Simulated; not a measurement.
# 1T-CrSTe monolayer in a perpendicular field

Wanted: the out-of-plane response of the 1T-CrSTe monolayer. A positive field points along +c.

Calculated with an electronic-structure code; plane-wave DFT, PBE-D3(BJ), built-in PAW (set soft_1); PAW set soft_1.

## (1) Set-up

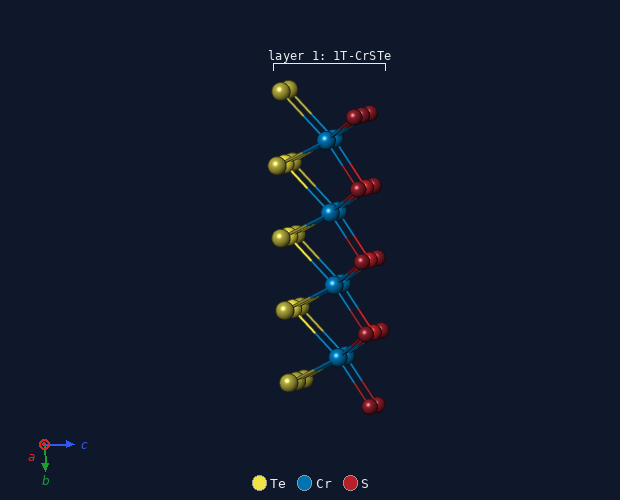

Start, viewed from the side, with the c axis across the page; tellurium yellow, chromium blue, sulfur red. 1×3×1 cells are drawn. Some periodic images of atoms are drawn too.

The cell holds 3 atoms: 1 Te, 1 Cr and 1 S. Its edges and angles: a = 3.365 Å, b = 3.365 Å, c = 37.174 Å, α = 90.0°, β = 90.0°, γ = 120.0°. Vacuum lies along c.

As a file:

```cif
data_structure
_symmetry_space_group_name_H-M 'P 1'
_symmetry_Int_Tables_number 1
_cell_length_a 3.3650
_cell_length_b 3.3650
_cell_length_c 37.1736
_cell_angle_alpha 90.000
_cell_angle_beta 90.000
_cell_angle_gamma 120.000
_cell_volume 364.53
loop_
_atom_site_label
_atom_site_type_symbol
_atom_site_fract_x
_atom_site_fract_y
_atom_site_fract_z
_atom_site_occupancy
Te1 Te 0.66667 0.33333 0.45866 1
Cr2 Cr 0.00000 0.00000 0.50718 1
S3 S 0.33333 0.66667 0.54134 1
```

## (2) Relaxing the slab

The starting cell is a guess, so the in-plane lattice and the atoms are relaxed first, with the slab cut off from its images along the normal.

The input, input.yaml:

```yaml
crystal:
  lattice:
    - [3.365, 0.0, 0.0]
    - [-1.6825, 2.9141754837, 0.0]
    - [0.0, 0.0, 37.1736110956]
  atoms:
    - { symbol: Te, position: [0.6666666667, 0.3333333333, 0.4586586962] }
    - { symbol: Cr, position: [0.0, 0.0, 0.507180115], spin: 3.0 }
    - { symbol: S, position: [0.3333333333, 0.6666666667, 0.5413413038] }
  periodic: [true, true, false]
magnetization:
  spin_polarized: true
kpoints:
  mp_grid: { grid: [12, 12, 1] }
hamiltonian:
  xc: pbe
  dispersion: d3bj
  pseudopotentials: { kind: paw, paw: { folder: soft_1 } }
scf:
  occupations: { method: fermi_dirac, width: 0.05 }
  convergence: { dr2_threshold: 1.0e-09 }
relax:
  f_tol: 0.004
  max_steps: 90
  cell: {}
output:
  write_potential: true
  write_density: true
  volumetric_format: npy
```

Started as:

```sh
> dft run input.yaml --threads 2 --pin off --max-ram 3072MiB --backend cpu --events-out ev --progress --plain --runs-dir out
```

Numbers of over 12 decimals in the logs are rounded to 6 here.

Output:

```text
Warning: relax.cell: scf.convergence.dr2_threshold = 1e-9 eV is looser than the 1.7552142292e-10 eV advised for a relaxation that steers and ends on the stress (1e-10 eV for each atom of the cell: 3, times the square of relax.cell.stress_2d_tol = 0.05 N/m over 13.1 Å (the atoms' height at the walk's start and 5 Å past either face), 3.824e-2 GPa, over a crystal's default 0.05). What an SCF threshold leaves in a stress goes as its square root, and in the free energy as the threshold itself, and one threshold admits the most on a small cell: [figures from the program's tests cut] Set scf.convergence.dr2_threshold to 1.7552142292e-10 eV or tighter. [rest of the remark cut]
Engine: dft, aarch64-unknown-linux-gnu
Pseudopotentials: kind: paw
Pseudopotential: Te, paw, valence charge 16, recommended cutoff 420 eV (normal), soft_1/Te.paw
Pseudopotential: Cr, paw, valence charge 14, recommended cutoff 420 eV (normal), soft_1/Cr.paw
Pseudopotential: S, paw, valence charge 6, recommended cutoff 420 eV (normal), soft_1/S.paw
Functional definition: PBE
  parameter kappa = 0.804
  parameter beta = 0.066725
  exchange = pbe_x(kappa = kappa, mu = beta*pi^2/3)
  correlation = pbe_c(beta = beta)
Crystal: 3 atoms, lattice volume = 364.532 Å³
Basis set: ecut = 420 eV, 7193 PW (Γ), exchange–correlation on 48×48×500 points (8 copies of the dense FFT grid, shifted against one another)
Bands: 24, of which v1, the nominal top of the filled ones, is band 18 counted from 1 (17 counted from 0)
Symmetry: 6 space group operations
Space group: P3m1 (ITA 156), of the structure as read, at distance tolerance 7.1e-5 Å
Magnetic group: BNS 156.49 (UNI 1279), of the structure as read, at distance tolerance 7.1e-5 Å
k-points: 19 of 144 (time reversal used)
Non-local potential: Te, projectors of the file, l = 0: 2, l = 1: 2, l = 2: 2, l = 3: 1
Non-local potential: Cr, projectors of the file, l = 0: 3, l = 1: 2, l = 2: 3, l = 3: 1
Non-local potential: S, projectors of the file, l = 0: 2, l = 1: 2, l = 2: 1
PAW form: soft (Blöchl's): semilocal exchange-correlation on the pseudo side does not see the compensation charge
PAW one-centre angular grid: Te, 590 points (default); XC on 64 Gauss nodes
PAW one-centre angular grid: Cr, 590 points (default); XC on 64 Gauss nodes
PAW one-centre angular grid: S, 110 points (default); XC on 64 Gauss nodes
Initial density: superposition of atomic densities (neutral atoms: chi_scale 0, normalization atom)
Starting moments: Σ|m| = 3 μB on 1 of 3 sites
Initial wavefunctions: pseudopotential atomic-orbital guess
Functional: x = pbe(κ = 0.804, μ = 0.219515), c = pbe(β = 0.066725)
SCF iter   1: F=—  HF=-11263.047101 eV  |F-HF|=—  |Δ(HF+E_count)|=         —  Δρ=2.35e-2 (↑2.35e-2 ↓1.58e-2)  dr2=6.90e0  dr2_m=1.66e-1  M=2.359 μB ∫|m|=2.757 μB  β_m=0.30  ethr=3.10e-3  ⟨swp⟩=19.2  Hψ=9015  notcnv=0
Mixer restart at iter 1: flushing history
preconditioner: auto → LDOS  [metal: Δε(μ)=0.088 eV  Ē_g=8.673 eV  σ=0.050 eV  W_gap=0.38  n_scr=20 (ndim 8)  ℏωp=8.3 eV  f_vac=0.800  D(μ)=1.59/eV (n_scr^D=10)]
spin=Collinear: LDOS preconditioning applied to the charge; magnetization (m = ρ↑ − ρ↓) channel mixes plain (no charge-response kernel on spin).
SCF iter   2: F=—  HF=-11262.039013 eV  |F-HF|=—  |Δ(HF+E_count)|=    1.01e0  Δρ=1.10e-2 (↑1.10e-2 ↓9.91e-3)  dr2=1.91e0  dr2_m=6.12e-2  M=2.369 μB ∫|m|=2.825 μB  β_m=0.43  ethr=3.10e-3  ⟨swp⟩=4.4  Hψ=2482  notcnv=0  defer=36
SCF iter   3: F=—  HF=-11261.811109 eV  |F-HF|=—  |Δ(HF+E_count)|=   2.28e-1  Δρ=3.50e-3 (↑2.59e-3 ↓3.50e-3)  dr2=5.63e-2  dr2_m=1.73e-2  M=2.360 μB ∫|m|=2.871 μB  β_m=0.51  ethr=3.10e-3  ⟨swp⟩=4.1  Hψ=2225  notcnv=0  defer=36
SCF iter   4: F=—  HF=-11261.816683 eV  |F-HF|=—  |Δ(HF+E_count)|=         —  Δρ=1.41e-3 (↑1.41e-3 ↓1.31e-3)  dr2=3.70e-3  dr2_m=4.81e-3  M=2.360 μB ∫|m|=2.896 μB  β_m=0.51  ethr=1.57e-4  ⟨swp⟩=3.9  Hψ=2383  notcnv=0  defer=36
SCF iter   5: F=—  HF=-11261.822456 eV  |F-HF|=—  |Δ(HF+E_count)|=   5.77e-3  Δρ=6.79e-4 (↑5.49e-4 ↓6.79e-4)  dr2=1.48e-3  dr2_m=1.09e-3  M=2.360 μB ∫|m|=2.900 μB  β_m=0.64  ethr=1.03e-5  ⟨swp⟩=3.4  Hψ=2120  notcnv=0  defer=36
SCF iter   6: F=—  HF=-11261.824171 eV  |F-HF|=—  |Δ(HF+E_count)|=   1.72e-3  Δρ=1.72e-4 (↑1.72e-4 ↓1.29e-4)  dr2=1.64e-4  dr2_m=6.51e-5  M=2.360 μB ∫|m|=2.905 μB  β_m=0.82  ethr=4.12e-6  ⟨swp⟩=3.4  Hψ=1976  notcnv=0  defer=37
SCF iter   7: F=—  HF=-11261.824178 eV  |F-HF|=—  |Δ(HF+E_count)|=   7.00e-6  Δρ=4.88e-5 (↑4.64e-5 ↓4.88e-5)  dr2=6.43e-5  dr2_m=1.14e-6  M=2.360 μB ∫|m|=2.905 μB  β_m=0.67  ethr=4.56e-7  ⟨swp⟩=3.9  Hψ=2135  notcnv=0  defer=36
SCF iter   8: F=—  HF=-11261.824172 eV  |F-HF|=—  |Δ(HF+E_count)|=   6.69e-6  Δρ=1.77e-5 (↑1.03e-5 ↓1.77e-5)  dr2=1.23e-5  dr2_m=1.92e-7  M=2.360 μB ∫|m|=2.905 μB  β_m=0.62  ethr=1.79e-7  ⟨swp⟩=3.3  Hψ=1810  notcnv=0  defer=36
SCF iter   9: F=—  HF=-11261.824172 eV  |F-HF|=—  |Δ(HF+E_count)|=   8.70e-8  Δρ=7.80e-6 (↑7.80e-6 ↓6.87e-6)  dr2=1.40e-6  dr2_m=3.76e-8  M=2.360 μB ∫|m|=2.905 μB  β_m=0.62  ethr=3.40e-8  ⟨swp⟩=2.2  Hψ=1133  notcnv=0  defer=36
SCF iter  10: F=—  HF=-11261.824172 eV  |F-HF|=—  |Δ(HF+E_count)|=   4.52e-7  Δρ=2.62e-6 (↑2.62e-6 ↓2.10e-6)  dr2=1.92e-8  dr2_m=1.50e-8  M=2.360 μB ∫|m|=2.904 μB  β_m=0.81  ethr=3.88e-9  ⟨swp⟩=2.9  Hψ=1528  notcnv=0  defer=36
SCF iter  11: F=—  HF=-11261.824172 eV  |F-HF|=—  |Δ(HF+E_count)|=   1.73e-7  Δρ=1.82e-6 (↑1.82e-6 ↓1.06e-6)  dr2=1.98e-8  dr2_m=4.93e-9  M=2.360 μB ∫|m|=2.904 μB  β_m=0.74  ethr=5.32e-11  ⟨swp⟩=3.8  Hψ=2112  notcnv=0  defer=36
SCF iter  12: F=—  HF=-11261.824172 eV  |F-HF|=—  |Δ(HF+E_count)|=   9.18e-9  Δρ=2.80e-7 (↑2.17e-7 ↓2.80e-7)  dr2=6.84e-10  dr2_m=1.53e-10  M=2.360 μB ∫|m|=2.904 μB  β_m=0.80  ethr=5.32e-11  ⟨swp⟩=3.6  Hψ=1850  notcnv=0  defer=36
SCF iter  13: F=-11261.824172 eV  HF=-11261.824172 eV  |F-HF|=1.31e-9  |Δ(HF+E_count)|=   4.29e-9  Δρ=8.17e-8 (↑7.38e-8 ↓8.17e-8)  dr2=1.43e-10  dr2_m=6.64e-12  M=2.360 μB ∫|m|=2.904 μB  ethr=1.90e-12  ⟨swp⟩=8.7  Hψ=6652  notcnv=0
SCF 1 converged in 13 iterations: F = -11261.824172 eV  dr2 = 1.43e-10
  greatest PAW one-centre occupation: 1.000 electrons in one spin orbital (limit 2), on the Cr atom at site 1 (counted from 0), in its partial waves of l = 0
relax step   1: F+E_penalty+E_count = -11261.82417227 eV  Δ(F+E_penalty+E_count) = +0.000e0 eV  max|allowed force component| = 1.421e0 eV/Å  Δτ_max = 0.0000 Å  P = +2.410 N/m  Ω = 364.532 Å³  fix = [c, alpha, beta]  reactions: c +0.000 N/m  (13 SCF iters, accepted)
Crystal: 3 atoms, lattice volume = 376.609 Å³
[...]
spin=Collinear: LDOS preconditioning applied to the charge; magnetization (m = ρ↑ − ρ↓) channel mixes plain (no charge-response kernel on spin).
SCF iter   2: F=—  HF=-11262.109887 eV  |F-HF|=—  |Δ(HF+E_count)|=   6.52e-3  Δρ=5.34e-5 (↑5.34e-5 ↓3.25e-5)  dr2=1.24e-6  dr2_m=5.00e-7  M=2.406 μB ∫|m|=3.020 μB  β_m=0.62  ethr=1.63e-8  ⟨swp⟩=4.4  Hψ=2554  notcnv=0
SCF iter   3: F=—  HF=-11262.111472 eV  |F-HF|=—  |Δ(HF+E_count)|=   1.59e-3  Δρ=7.30e-6 (↑7.30e-6 ↓4.63e-6)  dr2=1.94e-7  dr2_m=9.39e-9  M=2.406 μB ∫|m|=3.020 μB  β_m=0.60  ethr=3.43e-9  ⟨swp⟩=3.7  Hψ=1969  notcnv=0  defer=2
SCF iter   4: F=—  HF=-11262.111545 eV  |F-HF|=—  |Δ(HF+E_count)|=   7.34e-5  Δρ=1.72e-6 (↑1.72e-6 ↓9.87e-7)  dr2=9.18e-9  dr2_m=2.91e-9  M=2.406 μB ∫|m|=3.020 μB  β_m=0.58  ethr=5.40e-10  ⟨swp⟩=4.1  Hψ=2045  notcnv=0  defer=2
SCF iter   5: F=—  HF=-11262.111565 eV  |F-HF|=—  |Δ(HF+E_count)|=   1.99e-5  Δρ=4.79e-7 (↑4.79e-7 ↓4.33e-7)  dr2=8.74e-9  dr2_m=3.24e-10  M=2.406 μB ∫|m|=3.020 μB  β_m=0.69  ethr=2.55e-11  ⟨swp⟩=4.7  Hψ=2568  notcnv=0  defer=3
SCF iter   6: F=—  HF=-11262.111566 eV  |F-HF|=—  |Δ(HF+E_count)|=   4.00e-7  Δρ=2.51e-7 (↑2.51e-7 ↓2.19e-7)  dr2=1.09e-9  dr2_m=2.50e-11  M=2.406 μB ∫|m|=3.020 μB  β_m=0.71  ethr=2.43e-11  ⟨swp⟩=2.4  Hψ=1237  notcnv=0  defer=4
iter 7 met the thresholds in force, and the SCF goes on: an eigenvalue changes by 2.25 meV, over its tolerance of 0.06 meV (output.eigenvalues, Limitations)
SCF iter   7: F=-11262.111566 eV  HF=-11262.111566 eV  |F-HF|=9.93e-9  |Δ(HF+E_count)|=   1.12e-7  Δρ=1.49e-7 (↑1.49e-7 ↓6.15e-8)  dr2=3.45e-10  dr2_m=1.35e-11  M=2.406 μB ∫|m|=3.020 μB  β_m=0.76  ethr=2.78e-12  ⟨swp⟩=16.1  Hψ=7300  notcnv=0
iter 8 met the thresholds in force, and the SCF goes on: an eigenvalue changes by 3.61 meV, over its tolerance of 0.05 meV (output.eigenvalues, Limitations)
SCF iter   8: F=-11262.111566 eV  HF=-11262.111566 eV  |F-HF|=2.69e-9  |Δ(HF+E_count)|=   7.46e-9  Δρ=2.17e-8 (↑2.17e-8 ↓1.94e-8)  dr2=6.22e-12  dr2_m=4.17e-13  M=2.406 μB ∫|m|=3.020 μB  β_m=1.00  ethr=1.00e-12  ⟨swp⟩=8.8  Hψ=5336  notcnv=0
Mixer restart at iter 8: flushing history
iter 9 met the thresholds in force, and the SCF goes on: an eigenvalue changes by 0.23 meV, over its tolerance of 0.06 meV (output.eigenvalues, Limitations)
SCF iter   9: F=-11262.111566 eV  HF=-11262.111566 eV  |F-HF|=9.50e-10  |Δ(HF+E_count)|=   2.80e-9  Δρ=2.06e-7 (↑2.06e-7 ↓1.18e-7)  dr2=9.82e-10  dr2_m=7.63e-12  M=2.406 μB ∫|m|=3.020 μB  β_m=1.00  ethr=1.00e-12  ⟨swp⟩=9.2  Hψ=5447  notcnv=0  κ⁻¹=1.0e0(r=1)
SCF iter  10: F=-11262.111566 eV  HF=-11262.111566 eV  |F-HF|=6.91e-11  |Δ(HF+E_count)|=  7.28e-11  Δρ=5.60e-8 (↑5.60e-8 ↓3.75e-8)  dr2=1.13e-10  dr2_m=3.77e-13  M=2.406 μB ∫|m|=3.020 μB  ethr=1.00e-12  ⟨swp⟩=7.8  Hψ=4909  notcnv=0
WARN: dispersion: an atom stands within reach of a switch of its C6 between two reference coordination numbers of its element: through that C6 alone, e_disp changes by 0.025 eV or more while the distances to its neighbours run over a stretch of 0.05 Å that contains this geometry (sites counted from 0 in the run's list of atoms or, in a supercell that it derives, in that cell's: here a list of 3) — site 1 (Cr): coordination number 6.144 (about 5.91 to 6.38 with every neighbour 0.05 Å farther or nearer), switch near 6.223 between the references 1.827 (weight 1.00) and 10.619 (weight 0.00), e_disp changing by some 0.18 eV. [rest of the remark cut]
SCF 10 converged in 10 iterations: F = -11262.111566 eV  dr2 = 1.13e-10
relax step  10: F+E_penalty+E_count = -11262.11156575 eV  Δ(F+E_penalty+E_count) = -6.302e-4 eV  max|allowed force component| = 1.105e-3 eV/Å  Δτ_max = 0.0000 Å  P = +0.035 N/m  Ω = 379.987 Å³  fix = [c, alpha, beta]  reactions: c +0.000 N/m  stress off target by 3.52e-2 N/m on what of the cell is left free  SCF on the basis re-selected at this cell (its energy is not comparable with the rows above)  (10 SCF iters)
basis re-selected at this cell: Δ(F+E_penalty+E_count) = -6.302e-4 eV, ΔP = -0.001 N/m vs the last step (what re-selecting the basis moved, of the pressure what is left beyond the Pulay correction that the steps carried, after the strain that the cell walked since its last selection, with what the two solves' SCF thresholds leave and, on support functions, any second-order correction that the steps lacked; it is no m [...]
WARN: The output density's exchange-correlation potential varies sharply where the density is thin. Do not read a vacuum level from v_tot or v_xc, or from such a field of the output density. On a cell that repeats whose density bears no net charge and no dipole along the vacuum's axis use v_es (v_loc + v_h of the components); under efield.dipole_correction with no amplitude use v_es + v_field, which holds any externa [...]
SCF converged after 10 iterations
an eigenvalue changed by more than its tolerance at an iteration that met the thresholds in force, so the SCF went on 3 times, its first undamped step at iteration 8: the last check found none over its tolerance
Magnetization: 2.4055 μB (19.2028 up, 16.7972 down)
Absolute magnetization: 3.0207 μB (∫|ρ↑−ρ↓|, with the PAW one-centre terms)
Spin contamination: 0.1814 ħ² per cell (⟨S²⟩ above its minimum at these occupations)
Per-site moments (μB) at R_I (Å): [(-0.122174, 1.141312), (2.313858, 0.947602), (-0.074982, 0.947602)]
Free energy (F): -11262.111566 eV
Harris-Foulkes:  -11262.111566 eV  (|F-HF|=6.91e-11)
Internal energy: -11262.101120 eV  (E = F + TS)
E sigma→0 (E₀):  -11262.106343 eV
Entropy (-TS):   -0.010446 eV (-3.482 meV/atom)
Fermi energy:    -5.139404 eV
--- Per-component energies (eV) ---
  E_band       = -1037.292850
  E_kinetic    = 579.101188
  E_local      = -92681.503554  (includes V_loc(G=0)·N_el)
  E_nonlocal   = 146.319562
  E_hartree    = 45964.215549
  E_xc         = -326.160065
  E_vxc        = -330.538447  (∫ρ·V_xc dr)
  E_paw        = -6501.033080  (= ΣΔE_a)
  E_vpaw       = -679.104636  (= ΣTr[D̂ρ^β])
  E_aug_tail   = 0.000906  (compensation charges beyond the density's cutoff)
  E_ewald      = 41557.988433
  E_disp       = -1.030059  (pairwise vdW)
  E_smearing   = -0.010446  (= −TS)
  E_closure    = -0.000000  (closes the sum)
  Σ components = -11262.111566   (vs F -11262.111566, Δ=0.00e0)
--- Forces (eV/Å), atoms counted from 1 ---
  atom   1  Te    -0.00000000    -0.00000000    -0.00084398
  atom   2  Cr     0.00000000    -0.00000000     0.00110569
  atom   3  S      0.00000000    -0.00000000    -0.00025955
  max |Σ_I F_I| component: 2.16e-6 eV/Å
--- 2D stress c σ (N/m, compression-positive) ---
        0.035201       0.000000      -0.000000
        0.000000       0.035201      -0.000000
       -0.000000      -0.000000       0.000000
  P = ½ c Tr σ = 0.0352 N/m
--- Band table (eV; the first three rows and the last of 38) ---
  k-point 0 ↑: bands = [... 14 lower, -7.6492, -6.4945, -6.4945, -5.1428, -3.6790, -3.6790, -1.8783, -1.8783, ... 2 higher]
  k-point 1 ↑: bands = [... 14 lower, -7.4959, -6.5558, -6.5330, -5.2625, -3.9559, -3.7423, -2.4938, -2.0348, ... 2 higher]
  k-point 2 ↑: bands = [... 14 lower, -7.2921, -6.8590, -6.6101, -5.6406, -4.5341, -3.9695, -3.3463, -2.3364, ... 2 higher]
  k-point 18 ↓: bands = [... 14 lower, -8.4268, -7.3678, -7.2455, -3.6675, -3.5379, -3.4745, -2.4608, -1.8130, ... 2 higher]
  the weakly bound empty levels are not read free of the cell's end (no_gap_told)
--- Relaxed structure (9 steps of the walk, 8 accepted, 1 SCFs on fresh bases) ---
  F+E_penalty+E_count = -11262.11156575 eV   max|allowed force component| = 1.105e-3 eV/Å   (the final SCF, on the basis selected at the relaxed cell)
  cell:  # Å, volume = 379.9873 Å³
    - [3.435594, 0, 0]
    - [-1.717797, 2.975312, 0]
    - [0, 0, 37.1736110956]
  atoms:
    - { symbol: Te, position: [0.666667, 0.333333, 0.457409] }
    - { symbol: Cr, position: [1.7328467384020102e-18, 0, 0.509299] }
    - { symbol: S, position: [0.333333, 0.666667, 0.540472] }
```

Run time: 3.2 min. Hardware: 2 threads of Arm Neoverse V1, shared host; peak memory 0.73 GiB.

Step by step:

| step | energy less that of the first step (eV) | largest force component (eV/Å) | volume (Å³) |
| --- | --- | --- | --- |
| 1 | 0.0000 | 1.4211 | 364.53 |
| 2 | -0.2719 | 0.3458 | 376.61 |
| 3 | -0.2826 | 0.4852 | 376.84 |
| 4 | -0.2828 | 0.1949 | 384.35 |
| 5 | -0.2851 | 0.1229 | 381.93 |
| 6 | -0.2866 | 0.0454 | 380.00 |
| 7 | -0.2866 | 0.0763 | 379.66 |
| 8 | -0.2867 | 0.0148 | 379.92 |
| 9 | -0.2868 | 0.0011 | 379.99 |
| 10* | -0.2874 | 0.0011 | 379.99 |

Relaxation steps marked * repeat the geometry before them on a plane-wave basis chosen anew for their cell, so energy and pressure can jump there. Relaxation step 7 was tried and not accepted.

Forces are held to the 6 operations that the run works with; a distortion that breaks them can't arise in this run.

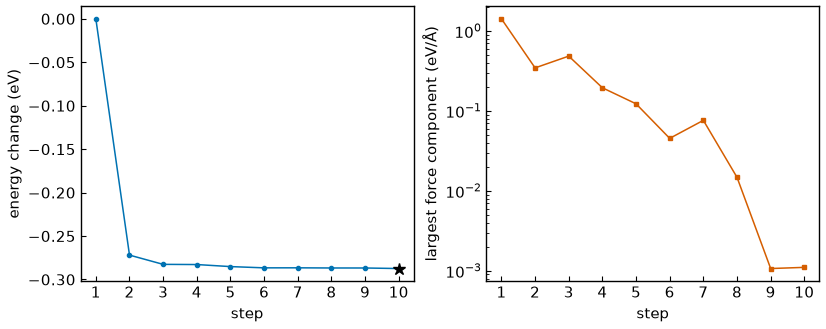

Energy and largest force along the relaxation. Stars mark steps on a basis chosen anew.

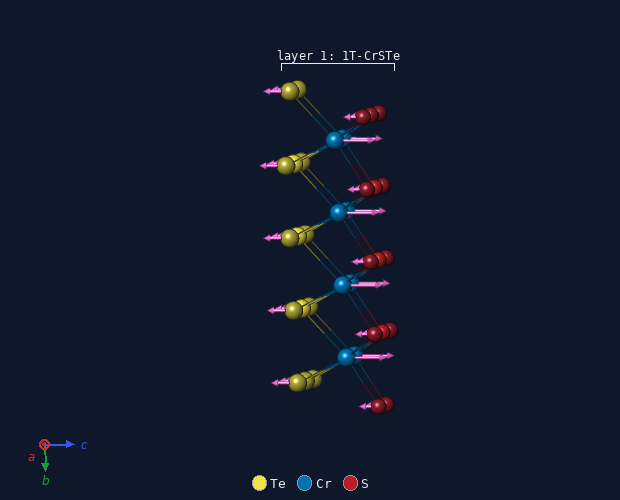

Displacements in the relaxation, exaggerated, measured against the changing cell; the longest in the cell stands for 0.08 Å. 1×3×1 cells are drawn. Some periodic images of atoms are drawn too.

| cell as run | before | after | change |
| --- | --- | --- | --- |
| a (Å) | 3.365 | 3.436 | +2.1 % |
| b (Å) | 3.365 | 3.436 | +2.1 % |

The atoms that moved most (Å, along periodic axes as changes of fractional coordinates times the final cell, across vacuum about the mean position):

| atom | dx | dy | dz | length |
| --- | --- | --- | --- | --- |
| Cr2 | 0.000 | 0.000 | 0.079 | 0.079 |
| Te1 | 0.000 | 0.000 | -0.046 | 0.046 |
| S3 | 0.000 | 0.000 | -0.032 | 0.032 |

Final coordinates:

```xyz
3
Lattice="3.4356 0.0000 0.0000 -1.7178 2.9753 0.0000 0.0000 0.0000 37.1736" Properties=species:S:1:pos:R:3
Te    1.7178    0.9918   17.0036
Cr    0.0000    0.0000   18.9325
S     0.0000    1.9835   20.0913
```

This step gave:

```yaml
energy_at_zero_smearing: -11262.1063 eV
total_moment: 2.406 μB
site_moments: -0.1222, 2.314, -0.07498 μB
```

Site moment by atom:

| atom | site moment (μB) |
| --- | --- |
| Te1 | -0.12 |
| Cr2 | 2.31 |
| S3 | -0.07 |

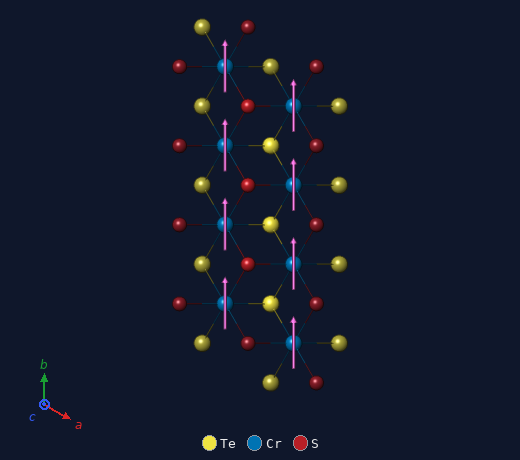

Site moment as arrows, the longest 2.31 μB. Up and down stand for the sign. Arrows give size and sign along the axis of quantisation, drawn up and down the page. 1×3×1 cells are drawn. Some periodic images of atoms are drawn too.

The lattice constant a goes from 3.365 to 3.436 Å.

(Continued in part 2 of 3.)

[Logs are printed without paths, hosts, clocks, repeated set-up lines and the standing remarks that a program may print on its own settings, such as how far it seeks lower states.]

[Hosts, paths, dates, database ids (printed as entryN), source tags and the programs' standing remarks are cut or masked in the printed files.]

[Maps of the electrostatic potential energy from the program leave out the sawtooth potential of an applied field or a dipole correction, so their vacuum need not be flat; planar profiles and work functions include it.]
